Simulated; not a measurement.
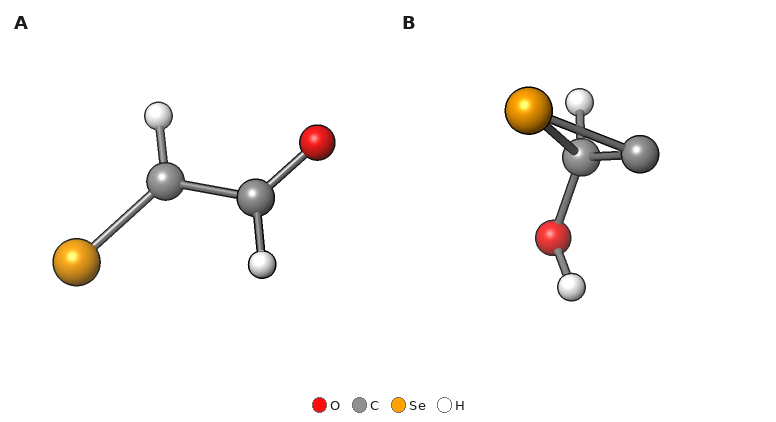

2 stationary structures of one formula. Geometries: PBE0-D4/def2-TZVP. Electronic energies: ωB97M-V/def2-TZVPP, without zero-point energy. No frequency run is at hand to confirm each as a minimum. Each is one conformer, not always the lowest.

Which is lowest in energy, and by how much?

A is lowest (Cs); B lies 199.2 kJ/mol above it (C1).

Give E(B) − E(A) in kJ/mol at these levels too: RHF-CCSD(T) (frozen core)/def2-TZVPP; PBE0-D4/def2-TZVP; r2SCAN-D4/def2-TZVPP; ωB97M-V/def2-TZVPP; PBE0-D4/def2-TZVPP; PBE-D4/def2-TZVPP; B3LYP-D4/def2-TZVPP.

```json
{"level": "RHF-CCSD(T) (frozen core)/def2-TZVPP", "E(B) − E(A) (kJ/mol)": "+202.6"}
{"level": "PBE0-D4/def2-TZVP", "E(B) − E(A) (kJ/mol)": "+197.9"}
{"level": "r2SCAN-D4/def2-TZVPP", "E(B) − E(A) (kJ/mol)": "+191.3"}
{"level": "ωB97M-V/def2-TZVPP", "E(B) − E(A) (kJ/mol)": "+199.2"}
{"level": "PBE0-D4/def2-TZVPP", "E(B) − E(A) (kJ/mol)": "+194.9"}
{"level": "PBE-D4/def2-TZVPP", "E(B) − E(A) (kJ/mol)": "+188.9"}
{"level": "B3LYP-D4/def2-TZVPP", "E(B) − E(A) (kJ/mol)": "+209.6"}
```

Time and hardware: 14 timed runs behind this (inputs of 6 atoms) took 2 to 68 s of wall time each (median 4.6 s), on 2 threads of Arm Neoverse V1. For example: PBE-D4/def2-TZVPP (2 runs), 2 to 2.5 s each; CCSD(T)/def2-TZVPP (2 runs), 65 to 68 s each. Each time covers all that its run computed. The hosts were shared, and the program was a development build.
